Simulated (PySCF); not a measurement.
# C6H4ClNO2: the cost of one run

Computed with PySCF 2.14.0, with density-fitted response routines of our own, on a single molecule, in the gas phase or a continuum. Atoms are numbered from 0 throughout.

### Step 1. The molecule as given

14 atoms, charge 0, multiplicity 1; geometry from: GFN2-xTB.

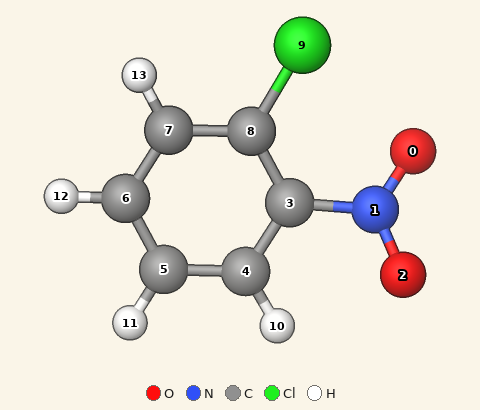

As it starts; oxygen red, nitrogen blue, carbon grey, chlorine green, hydrogen white, atoms numbered.

### Step 2. Relaxing the molecule at PBE0-D3(BJ)/def2-SVP

The job: settings as JSON, then the geometry in Å.

```
{"job": {"xc": "PBE0", "basis": "def2-SVP", "d3": "d3bj", "grid": 1, "kind": "geom"}, "charge": 0, "multiplicity": 1}
O      3.015761     0.258710    -0.542224
N      2.225741    -0.563747    -0.142960
O      2.507599    -1.699610     0.173240
C      0.832023    -0.192213    -0.049116
C     -0.104099    -1.219483    -0.138901
C     -1.453620    -0.942593    -0.080162
C     -1.875348     0.369383     0.084661
C     -0.953226     1.392683     0.195678
C      0.410678     1.128311     0.124354
Cl     1.515062     2.432746     0.301900
H      0.259044    -2.229049    -0.260951
H     -2.172738    -1.741941    -0.160440
H     -2.929223     0.596075     0.132607
H     -1.278332     2.410255     0.340150
```

Command:

```sh
$ OMP_NUM_THREADS=1 python probes_run.py task.json out
```

The driver reads the jobs from task.json and runs them one after another.

**Question.** How long does this first job take on 1 thread of AMD EPYC 9R45, shared host, and how much memory does it need?

About 83 s, with a peak of 0.69 GiB.
